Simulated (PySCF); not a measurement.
**C6F6, SMILES `Fc1c(F)c(F)c(F)c(F)c1F`: what the electrons do**

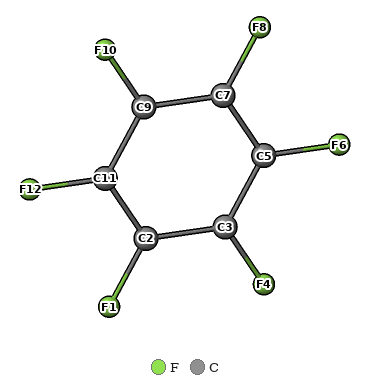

The molecule, with its atoms numbered as below. No frequency check shows the geometry to be a minimum.

Coordinates in Å:

```
F1       1.9252    1.9252    0.0000
C2       0.9850    0.9851    0.0000
C3      -0.3605    1.3456    0.0000
F4      -0.7047    2.6298    0.0000
C5      -1.3455    0.3606    0.0000
F6      -2.6298    0.7046    0.0000
C7      -0.9850   -0.9851    0.0000
F8      -1.9252   -1.9252    0.0000
C9       0.3606   -1.3455    0.0000
F10      0.7046   -2.6298    0.0000
C11      1.3456   -0.3605    0.0000
F12      2.6298   -0.7047    0.0000
```

### 1. Bonding charge

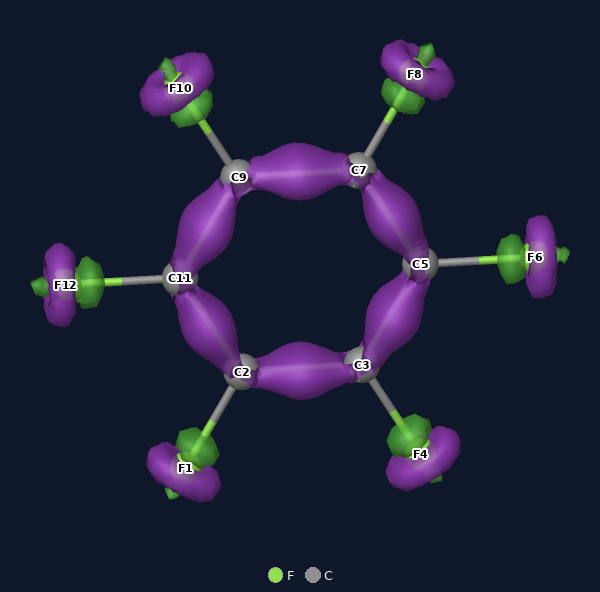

Deformation density (molecule less spherical, spin-averaged free atoms at the same positions), surfaces at ±0.3 e/Å³; purple: gain, green: loss.

Computed with PySCF, PBE0/cc-pVDZ, geometry: GFN2-xTB.

Describe the bonding that the map shows.

Answer. C2–C3, C3–C5, C2–C11, C7–C9 and 2 more like them: +0.63 e/Å³ at the bond critical point (bond length 1.39 Å, Mayer order 1.3). F1–C2, C3–F4, C5–F6, C7–F8 and 2 more like them: −0.02 e/Å³ at the bond critical point (bond length 1.33 Å, Mayer order 1.1); up to 0.6 Å beside the axis the gain reaches +0.19 e/Å³. In all, 2.9 electrons gather in the regions of gain relative to the promolecule. A small or negative value marks a very polar bond, one between electron-rich atoms, whose free-atom densities already overlap strongly, a long bond to a heavier atom, or a closed-shell contact such as a hydrogen bond.

Where do the Hirshfeld charges lie?

Answer. The highest Hirshfeld charge is on C2, C3, C5, C7, C9 and C11 (+0.05 e), the lowest on F1, F4, F6, F8, F10 and F12 (−0.05 e).

```tsv
atom	charge (e)
F1	−0.05
C2	+0.05
C3	+0.05
F4	−0.05
C5	+0.05
F6	−0.05
C7	+0.05
F8	−0.05
C9	+0.05
F10	−0.05
C11	+0.05
F12	−0.05
```

### 2. Bond critical points

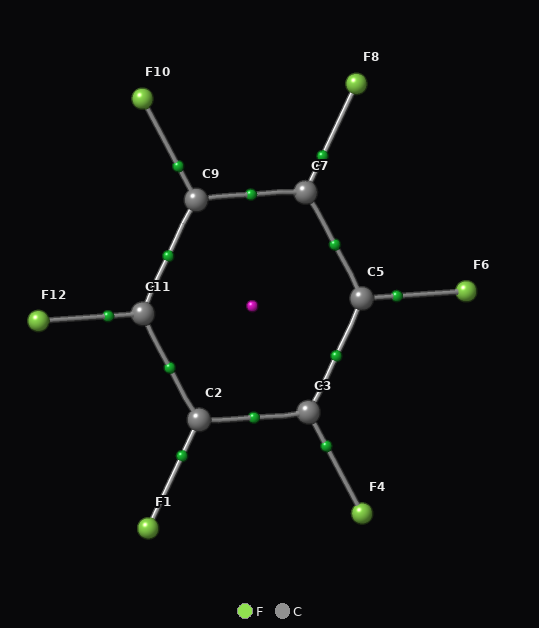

Molecular graph of the electron density (QTAIM): bond paths, bond critical points (green), ring points (magenta, if any); weak paths are dashed.

How many critical points of each kind are there, and does the count close?

Answer. 12 nuclei, 12 bond, 1 ring and 0 cage critical points: 12 − 12 + 1 − 0 = 1, as the Poincaré–Hopf relation requires.

Give the properties at the bond critical points.

Answer.
```json
{"bond": "C2–C3 (6 alike)", "length (Å)": "1.393", "ρ (a.u.)": "0.311", "∇²ρ (a.u.)": "−0.77", "ε": "0.39", "H (a.u.)": "−0.293"}
{"bond": "F1–C2 (6 alike)", "length (Å)": "1.330", "ρ (a.u.)": "0.265", "∇²ρ (a.u.)": "+0.07", "ε": "0.02", "H (a.u.)": "−0.379"}
```

What kind of interaction is C2–C3?

Answer. Shared-shell (covalent): ρ = 0.311, ∇²ρ = −0.77, H = −0.293 a.u. Its ellipticity of 0.39 shows that the density isn't cylindrical about the bond.

### 3. Local ionisation energy

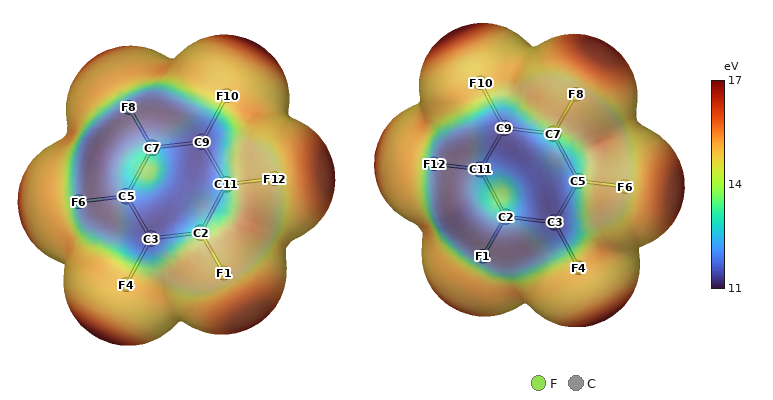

Average local ionisation energy on the surface of electron density 0.001 a.u. (back view left, front view right).

Where are the most loosely bound electrons on this surface?

Answer. The lowest value is 11.2 eV, off the molecular plane, over C7 (2.0 Å), and at like points elsewhere. For comparison, the highest occupied orbital lies at −7.7 eV.

What volume does the surface enclose, and what is the dipole moment?

Answer. About 138 Å³; the dipole moment is 0.0 D.

### 4. Localised orbitals

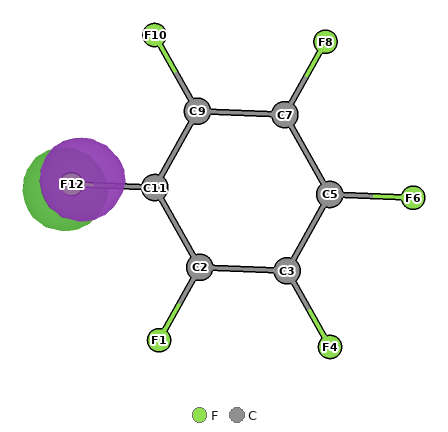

Intrinsic bond orbitals (IBO), occupied; each surface holds about 80 % of the orbital's density. Energies are diagonal elements of the Fock matrix.

Computed with PySCF, PBE0/def2-SVP, geometry: GFN2-xTB.

What does this orbital represent?

Answer. Lone pair on F12 (p-type) (F12 96 %; −13.3 eV).

How do all the valence pairs divide up?

Answer. 33 pairs: 18 lone pairs, 12 σ bonds and 3 delocalised π orbitals.

The PySCF runs shown took 34 s and 36 s on 1 thread of Arm Neoverse V2, with other jobs on the host.
